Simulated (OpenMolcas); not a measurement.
Single-point calculation, with input and output: C3H2F4 (part 2 of 2)

The same run, continued: C3H2F4; HF/ANO-RCC-MB, RHF, DKH2 (OpenMolcas 26.06). The geometry comes from this level: PBE0-D4/def2-TZVP.

Geometry of the input (Å):
```
F  0.5903  -2.0588  1.4191
C  0.5525  -1.1568  0.4487
C  -0.2454  -0.1088  0.5116
C  -0.2890  0.9029  -0.5748
F  -1.5193  1.0003  -1.0993
F  0.0308  2.1220  -0.1170
F  0.5510  0.6209  -1.5783
H  1.2303  -1.3801  -0.3663
H  -0.9013  0.0584  1.3562
```

**Log, continued**
```
++    Natural Bond Order analysis
      ---------------------------
      Based on LoProp computed density
      -------------------------------------------------------------------------------------
      Atom A       Atom B       Bond Order
      -------------------------------------------------------------------------------------
      NBO located      0.999 non-bonded electrons on atom F1
      NBO located      0.959 non-bonded electrons on atom F1
      NBO located      0.997 non-bonded electrons on atom C2
      NBO located      0.911 non-bonded electrons on atom C2
      NBO located      0.995 non-bonded electrons on atom C3
      NBO located      0.998 non-bonded electrons on atom C4
      NBO located      0.999 non-bonded electrons on atom F5
      NBO located      1.011 non-bonded electrons on atom F5
      NBO located      0.970 non-bonded electrons on atom F5
      NBO located      0.999 non-bonded electrons on atom F6
      NBO located      1.006 non-bonded electrons on atom F6
      NBO located      0.993 non-bonded electrons on atom F6
      NBO located      0.999 non-bonded electrons on atom F7
      NBO located      0.983 non-bonded electrons on atom F7
      The remaining   16.223 electrons are to be considered as diffuse
--

++    Molecular properties:
      ---------------------

      Charge (e):
                      =   -0.0000
      Dipole Moment (debye):
      Origin of the operator (angstrom)=   -0.0530    0.2308   -0.1799
                   X=  4.3297E-01               Y= -1.1221E+00               Z=  5.9801E-01           Total=  1.3432E+00
      Quadrupole Moment (debye*angstrom):
      Origin of the operator (angstrom)=   -0.0530    0.2308   -0.1799
                  XX= -4.1120E+01              XY= -4.9165E-01              XZ= -2.2523E+00              YY= -4.5317E+01
                  YZ=  3.5336E+00              ZZ= -4.3382E+01
      In traceless form (debye*angstrom)
                  XX=  3.2294E+00              XY= -7.3747E-01              XZ= -3.3785E+00              YY= -3.0662E+00
                  YZ=  5.3004E+00              ZZ= -1.6322E-01
--

--- Stop Module: scf /rc=_RC_ALL_IS_WELL_ ---

--- Start Module: localisation ---

                                           &LOCALISATION

                       available to each process: 1.9 GB of memory, 1 thread

 Header from vector file:

* SCF orbitals

 Pipek-Mezey localisation
 Convergence threshold:   1.0000E-06 (functional)
 Convergence threshold:   1.0000E-02 (gradient)
 Screening threshold  :   1.0000E-10 (orbital rotations)
 Frozen orbitals      :      7
 Orbitals to localise :     21

 CPU  time for localisation procedure:      0.00 seconds

++    Molecular orbitals:
      -------------------

      Title: Final localised MO's

      Molecular orbitals for symmetry species 1: a

      Basis set list:
        1 F1     1s                 11 C3     1s                 21 F5     1s                 31 F7     1s
        2 F1     2s                 12 C3     2s                 22 F5     2s                 32 F7     2s
        3 F1     2px                13 C3     2px                23 F5     2px                33 F7     2px
        4 F1     2py                14 C3     2py                24 F5     2py                34 F7     2py
        5 F1     2pz                15 C3     2pz                25 F5     2pz                35 F7     2pz
        6 C2     1s                 16 C4     1s                 26 F6     1s                 36 H8     1s
        7 C2     2s                 17 C4     2s                 27 F6     2s                 37 H9     1s
        8 C2     2px                18 C4     2px                28 F6     2px
        9 C2     2py                19 C4     2py                29 F6     2py
       10 C2     2pz                20 C4     2pz                30 F6     2pz

  Index Energy  Occupation Coefficients ...

    1  -26.3440    2.0000          1 F1     1s     ( 1.000),

    2  -26.3420    2.0000         31 F7     1s     ( 1.000),

    3  -26.3370    2.0000         21 F5     1s     (-0.631),    26 F6     1s     ( 0.776),

    4  -26.3370    2.0000         21 F5     1s     ( 0.776),    26 F6     1s     ( 0.631),

    5  -11.7380    2.0000         16 C4     1s     ( 1.000),

    6  -11.5420    2.0000          6 C2     1s     ( 1.000),

    7  -11.4260    2.0000         11 C3     1s     ( 1.000),

    8    0.0000    2.0000         27 F6     2s     (-0.978),

    9    0.0000    2.0000          2 F1     2s     ( 0.968),

   10    0.0000    2.0000         32 F7     2s     ( 0.976),

   11    0.0000    2.0000         22 F5     2s     (-0.978),

   12    0.0000    2.0000          7 C2     2s     ( 0.359),     8 C2     2px    (-0.278),     9 C2     2py    ( 0.356),    12 C3     2s     ( 0.322),
                                  13 C3     2px    ( 0.268),    14 C3     2py    (-0.341),

   13    0.0000    2.0000         12 C3     2s     (-0.288),    14 C3     2py    (-0.289),    15 C3     2pz    ( 0.330),    17 C4     2s     (-0.380),
                                  19 C4     2py    ( 0.356),    20 C4     2pz    (-0.367),

   14    0.0000    2.0000         18 C4     2px    (-0.369),    23 F5     2px    ( 0.639),

   15    0.0000    2.0000          3 F1     2px    ( 0.694),     4 F1     2py    (-0.509),     5 F1     2pz    (-0.514),

   16    0.0000    2.0000         33 F7     2px    ( 0.714),    34 F7     2py    ( 0.517),    35 F7     2pz    ( 0.453),

   17    0.0000    2.0000         19 C4     2py    ( 0.368),    29 F6     2py    (-0.641),

   18    0.0000    2.0000          4 F1     2py    ( 0.480),     5 F1     2pz    (-0.510),    10 C2     2pz    ( 0.285),

   19    0.0000    2.0000         34 F7     2py    (-0.829),    35 F7     2pz    ( 0.466),

   20    0.0000    2.0000          3 F1     2px    ( 0.708),     4 F1     2py    ( 0.512),     5 F1     2pz    ( 0.448),

   21    0.0000    2.0000         30 F6     2pz    ( 0.905),

   22    0.0000    2.0000         24 F5     2py    ( 0.657),    25 F5     2pz    ( 0.699),

   23    0.0000    2.0000         24 F5     2py    ( 0.742),    25 F5     2pz    (-0.585),

   24    0.0000    2.0000         20 C4     2pz    ( 0.304),    33 F7     2px    ( 0.435),    35 F7     2pz    (-0.532),

   25    0.0000    2.0000         28 F6     2px    (-0.945),

   26    0.0000    2.0000          7 C2     2s     (-0.420),     8 C2     2px    (-0.326),    10 C2     2pz    ( 0.390),    36 H8     1s     (-0.443),

   27    0.0000    2.0000         12 C3     2s     (-0.404),    13 C3     2px    ( 0.320),    15 C3     2pz    (-0.396),    37 H9     1s     (-0.451),

   28    0.0000    2.0000          8 C2     2px    ( 0.421),     9 C2     2py    ( 0.304),    10 C2     2pz    ( 0.267),    13 C3     2px    ( 0.469),
                                  14 C3     2py    ( 0.340),    15 C3     2pz    ( 0.297),

   29    0.0902    0.0000          8 C2     2px    (-0.636),     9 C2     2py    (-0.460),    10 C2     2pz    (-0.403),    13 C3     2px    ( 0.534),
                                  14 C3     2py    ( 0.387),    15 C3     2pz    ( 0.339),

   30    0.3030    0.0000          2 F1     2s     (-0.347),     4 F1     2py    (-0.340),     5 F1     2pz    ( 0.325),     7 C2     2s     ( 0.493),
                                  10 C2     2pz    ( 0.421),    15 C3     2pz    ( 0.343),    18 C4     2px    (-0.500),    20 C4     2pz    ( 0.588),
                                  32 F7     2s     ( 0.328),    35 F7     2pz    ( 0.312),    37 H9     1s     (-0.541),

   31    0.3480    0.0000         10 C2     2pz    ( 0.507),    12 C3     2s     (-0.352),    14 C3     2py    (-0.376),    17 C4     2s     ( 0.631),
                                  18 C4     2px    ( 0.523),    19 C4     2py    (-0.698),    35 F7     2pz    (-0.409),

   32    0.3904    0.0000         18 C4     2px    ( 0.836),    19 C4     2py    ( 0.604),    20 C4     2pz    ( 0.529),    23 F5     2px    ( 0.452),
                                  29 F6     2py    ( 0.487),

   33    0.4028    0.0000         17 C4     2s     (-1.091),    19 C4     2py    (-0.563),

   34    0.4471    0.0000          7 C2     2s     (-1.207),    12 C3     2s     ( 0.736),    36 H8     1s     ( 1.111),    37 H9     1s     (-0.659),

   35    0.4828    0.0000         12 C3     2s     (-1.221),    20 C4     2pz    ( 0.710),    37 H9     1s     ( 0.698),

   36    0.6814    0.0000         10 C2     2pz    ( 0.808),    15 C3     2pz    (-1.021),    17 C4     2s     (-0.519),    36 H8     1s     ( 0.653),
                                  37 H9     1s     ( 0.864),

   37    0.7958    0.0000          7 C2     2s     (-0.917),     8 C2     2px    ( 0.796),     9 C2     2py    (-0.911),    12 C3     2s     ( 0.871),
                                  13 C3     2px    ( 0.792),    14 C3     2py    (-1.001),

--

--- Stop Module: localisation /rc=_RC_ALL_IS_WELL_ ---

--- Start Module: localisation ---

                                           &LOCALISATION

                       available to each process: 1.9 GB of memory, 1 thread

 Header from vector file:

*Localised orbitals

 Pipek-Mezey localisation
 Convergence threshold:   1.0000E-06 (functional)
 Convergence threshold:   1.0000E-02 (gradient)
 Screening threshold  :   1.0000E-10 (orbital rotations)
 Frozen orbitals      :     28
 Orbitals to localise :      9

 CPU  time for localisation procedure:      0.00 seconds

++    Molecular orbitals:
      -------------------

      Title: Final localised MO's

      Molecular orbitals for symmetry species 1: a

      Basis set list:
        1 F1     1s                 11 C3     1s                 21 F5     1s                 31 F7     1s
        2 F1     2s                 12 C3     2s                 22 F5     2s                 32 F7     2s
        3 F1     2px                13 C3     2px                23 F5     2px                33 F7     2px
        4 F1     2py                14 C3     2py                24 F5     2py                34 F7     2py
        5 F1     2pz                15 C3     2pz                25 F5     2pz                35 F7     2pz
        6 C2     1s                 16 C4     1s                 26 F6     1s                 36 H8     1s
        7 C2     2s                 17 C4     2s                 27 F6     2s                 37 H9     1s
        8 C2     2px                18 C4     2px                28 F6     2px
        9 C2     2py                19 C4     2py                29 F6     2py
       10 C2     2pz                20 C4     2pz                30 F6     2pz

  Index Energy  Occupation Coefficients ...

    1  -26.3440    2.0000          1 F1     1s     ( 1.000),

    2  -26.3420    2.0000         31 F7     1s     ( 1.000),

    3  -26.3370    2.0000         21 F5     1s     (-0.631),    26 F6     1s     ( 0.776),

    4  -26.3370    2.0000         21 F5     1s     ( 0.776),    26 F6     1s     ( 0.631),

    5  -11.7380    2.0000         16 C4     1s     ( 1.000),

    6  -11.5420    2.0000          6 C2     1s     ( 1.000),

    7  -11.4260    2.0000         11 C3     1s     ( 1.000),

    8    0.0000    2.0000         27 F6     2s     (-0.978),

    9    0.0000    2.0000          2 F1     2s     ( 0.968),

   10    0.0000    2.0000         32 F7     2s     ( 0.976),

   11    0.0000    2.0000         22 F5     2s     (-0.978),

   12    0.0000    2.0000          7 C2     2s     ( 0.359),     8 C2     2px    (-0.278),     9 C2     2py    ( 0.356),    12 C3     2s     ( 0.322),
                                  13 C3     2px    ( 0.268),    14 C3     2py    (-0.341),

   13    0.0000    2.0000         12 C3     2s     (-0.288),    14 C3     2py    (-0.289),    15 C3     2pz    ( 0.330),    17 C4     2s     (-0.380),
                                  19 C4     2py    ( 0.356),    20 C4     2pz    (-0.367),

   14    0.0000    2.0000         18 C4     2px    (-0.369),    23 F5     2px    ( 0.639),

   15    0.0000    2.0000          3 F1     2px    ( 0.694),     4 F1     2py    (-0.509),     5 F1     2pz    (-0.514),

   16    0.0000    2.0000         33 F7     2px    ( 0.714),    34 F7     2py    ( 0.517),    35 F7     2pz    ( 0.453),

   17    0.0000    2.0000         19 C4     2py    ( 0.368),    29 F6     2py    (-0.641),

   18    0.0000    2.0000          4 F1     2py    ( 0.480),     5 F1     2pz    (-0.510),    10 C2     2pz    ( 0.285),

   19    0.0000    2.0000         34 F7     2py    (-0.829),    35 F7     2pz    ( 0.466),

   20    0.0000    2.0000          3 F1     2px    ( 0.708),     4 F1     2py    ( 0.512),     5 F1     2pz    ( 0.448),

   21    0.0000    2.0000         30 F6     2pz    ( 0.905),

   22    0.0000    2.0000         24 F5     2py    ( 0.657),    25 F5     2pz    ( 0.699),

   23    0.0000    2.0000         24 F5     2py    ( 0.742),    25 F5     2pz    (-0.585),

   24    0.0000    2.0000         20 C4     2pz    ( 0.304),    33 F7     2px    ( 0.435),    35 F7     2pz    (-0.532),

   25    0.0000    2.0000         28 F6     2px    (-0.945),

   26    0.0000    2.0000          7 C2     2s     (-0.420),     8 C2     2px    (-0.326),    10 C2     2pz    ( 0.390),    36 H8     1s     (-0.443),

   27    0.0000    2.0000         12 C3     2s     (-0.404),    13 C3     2px    ( 0.320),    15 C3     2pz    (-0.396),    37 H9     1s     (-0.451),

   28    0.0000    2.0000          8 C2     2px    ( 0.421),     9 C2     2py    ( 0.304),    10 C2     2pz    ( 0.267),    13 C3     2px    ( 0.469),
                                  14 C3     2py    ( 0.340),    15 C3     2pz    ( 0.297),

   29    0.0000    0.0000          8 C2     2px    (-0.651),     9 C2     2py    (-0.471),    10 C2     2pz    (-0.413),    13 C3     2px    ( 0.607),
                                  14 C3     2py    ( 0.439),    15 C3     2pz    ( 0.384),

   30    0.0000    0.0000          2 F1     2s     ( 0.643),     4 F1     2py    ( 0.541),     5 F1     2pz    (-0.578),     7 C2     2s     (-0.695),
                                   9 C2     2py    ( 0.660),    10 C2     2pz    (-0.782),

   31    0.0000    0.0000         17 C4     2s     (-0.673),    18 C4     2px    (-0.653),    20 C4     2pz    ( 0.791),    32 F7     2s     ( 0.617),
                                  33 F7     2px    (-0.491),    35 F7     2pz    ( 0.592),

   32    0.0000    0.0000         17 C4     2s     ( 0.683),    18 C4     2px    (-0.951),    22 F5     2s     (-0.612),    23 F5     2px    (-0.719),

   33    0.0000    0.0000         17 C4     2s     (-0.683),    19 C4     2py    (-0.946),    27 F6     2s     ( 0.612),    29 F6     2py    (-0.717),

   34    0.0000    0.0000          7 C2     2s     ( 0.892),    10 C2     2pz    (-0.765),    36 H8     1s     (-1.425),

   35    0.0000    0.0000         12 C3     2s     ( 0.870),    14 C3     2py    ( 0.710),    15 C3     2pz    (-0.802),    17 C4     2s     (-0.938),
                                  19 C4     2py    ( 0.705),    20 C4     2pz    (-0.748),

   36    0.0000    0.0000         12 C3     2s     (-0.881),    15 C3     2pz    (-0.806),    37 H9     1s     ( 1.425),

   37    0.0000    0.0000          7 C2     2s     ( 1.191),     8 C2     2px    (-0.711),     9 C2     2py    ( 0.912),    12 C3     2s     (-1.186),
                                  13 C3     2px    (-0.715),    14 C3     2py    ( 0.929),

--

--- Stop Module: localisation /rc=_RC_ALL_IS_WELL_ ---

.##################.
.# Happy landing! #.
.##################.

    Timing: Wall=4.86 User=4.13 System=0.72
```

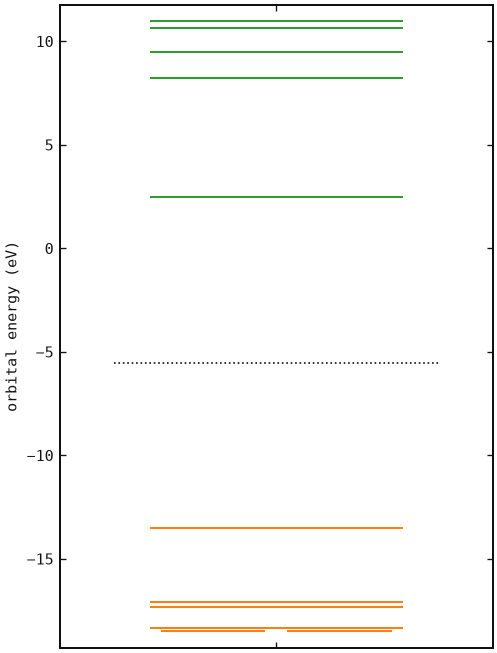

*Orbital energies near the frontier; the dotted line parts filled from empty levels, and levels within 0.02 eV of each other stand side by side.*

Highest filled −13.50 eV, lowest empty 2.45 eV, 15.95 eV apart.

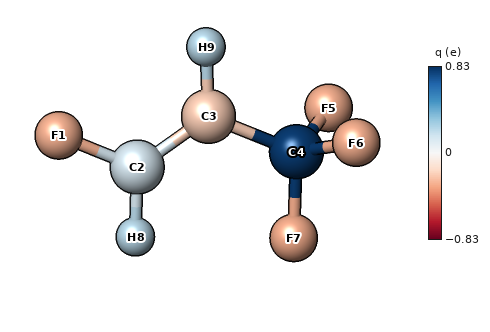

*Mulliken charges, as the colour of each atom (ball-and-stick view, seen at a tilt; atoms are numbered from 1 in the order of the input).*

By element: F −0.30 to −0.29, C −0.21 to +0.79 and H +0.23 e.

**Key numbers**

```json
{"quantity": "outcome", "value": "converged"}
{"quantity": "total energy", "value": "−512.577508 hartree"}
{"quantity": "basis functions", "value": "37"}
{"quantity": "HOMO", "value": "−13.50 eV"}
{"quantity": "LUMO", "value": "2.45 eV"}
{"quantity": "dipole moment", "value": "1.34 debye"}
{"quantity": "hardware", "value": "1 thread of Arm Neoverse V1, 24 GiB of memory available, shared host"}
{"quantity": "wall time", "value": "5.1 s"}
{"quantity": "peak memory", "value": "0.39 GiB"}
```
